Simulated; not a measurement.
## Electronic structure of C₃H₆OZn in real space

The calculation's input:

```
basis:
  gaussian:
    orbitals: def2-TZVPD
crystal:
  periodic: [false, false, false]
  atoms:
    - {symbol: C, position_ang: [0.150273, -0.874558, -1.714449]}
    - {symbol: C, position_ang: [-0.154477, -2.055182, -0.841659]}
    - {symbol: C, position_ang: [-1.052635, -1.964376, 0.175021]}
    - {symbol: O, position_ang: [-1.744318, -0.870115, 0.511708]}
    - {symbol: Zn, position_ang: [-1.591371, 0.726013, -0.367547]}
    - {symbol: H, position_ang: [0.899812, -1.098970, -2.497816]}
    - {symbol: H, position_ang: [0.569558, -0.003529, -1.142094]}
    - {symbol: H, position_ang: [-0.751221, -0.493347, -2.266029]}
    - {symbol: H, position_ang: [0.353019, -3.013177, -1.021367]}
    - {symbol: H, position_ang: [-1.272352, -2.841773, 0.815673]}
    - {symbol: H, position_ang: [-1.687146, 2.155046, -0.881238]}
hamiltonian:
  xc: {name: PBE0}
output: {forces: true, orbitals: {seedname: orbitals}}
```

Run with:

```sh
dft run input.yaml --threads 2 --pin off --max-ram 4350MiB --events-out events.jsonl --progress --plain --runs-dir runs
```

Geometry: PBE-D3(BJ)/def2-SVP.

Method: isolated molecule in a Gaussian basis; Kohn-Sham density functional theory, functional PBE0.

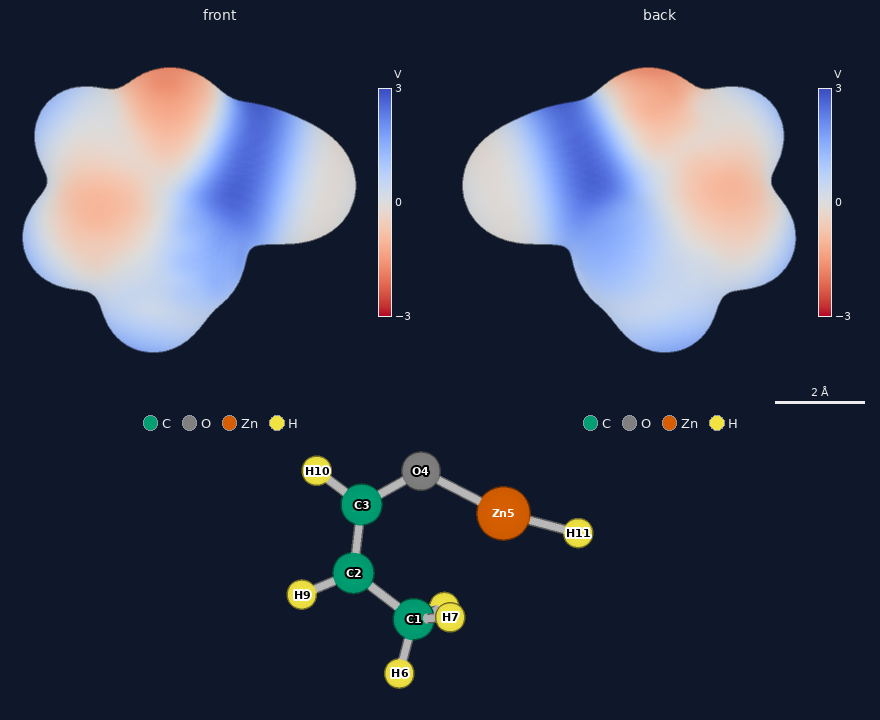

Figure 1. The molecular electrostatic potential painted on the density surface at 0.004 e/bohr³, seen from the front and from behind; red is negative and blue positive. The bare structure is drawn below in the same view.

> Which sites attract a positive test charge, and which a negative one?

A positive charge is drawn to the negative regions and a negative charge to the positive ones. The most negative region (about −1.6 V, or −37 kcal/mol for a unit charge) lies over O4, the most positive (about +2.7 V, or +62 kcal/mol for a unit charge) over Zn5. O4 is a likely acceptor of a hydrogen bond.

> What dipole moment does the calculation give?

Its dipole moment is 1.37 D.

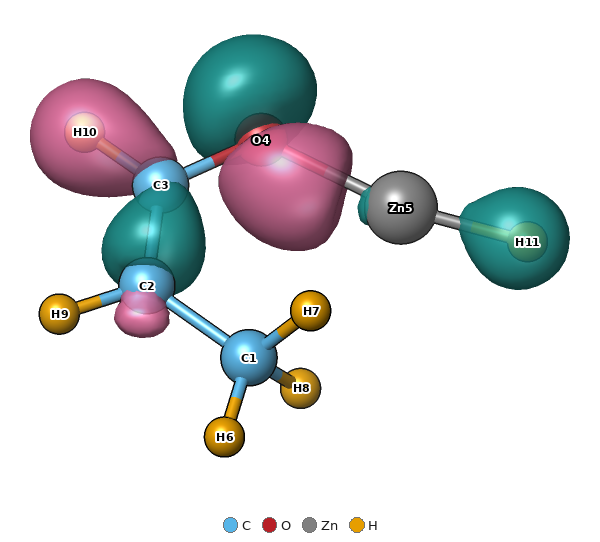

Figure 2. The HOMO−1 at ±0.15 Å⁻³ᐟ² (teal and pink are the two phases), seen at a tilt.

> Where does this orbital lie, and at what energy?

Its weight (Hirshfeld) is mainly on O4 (about 55 %), C3 (about 10 %), Zn5 (about 10 %), H10 (about 10 %), C2 (about 5 %) and H11 (about 5 %). Its energy is −8.35 eV.

Run time: the run behind this (11 atoms in its input) took 13 s of wall time on 2 threads of Arm Neoverse V1. The host was shared, and the program was a development build.
